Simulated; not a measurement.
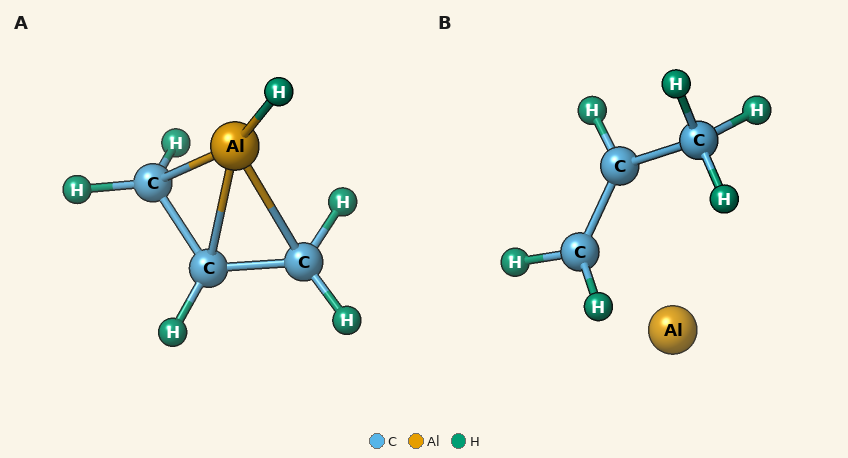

2 stationary structures of one formula. State: charge +1, singlet. Geometries: PBE0-D4/def2-TZVP. Electronic energies: RHF-CCSD(T) (frozen core)/def2-TZVPP, without zero-point energy. No frequency run is at hand to confirm each as a minimum. Each is one conformer, not always the lowest.

Question: Which structure is the most stable?

Answer: B is lowest; A lies 61.3 kJ/mol above it.

Of two timed runs behind this (CCSD(T)/def2-TZVPP; inputs of 10 atoms), the shorter took 97 s of wall time and the longer 2 min, on 2 threads of Intel Xeon at 2.5 GHz. The hosts were shared, and the program was a development build.
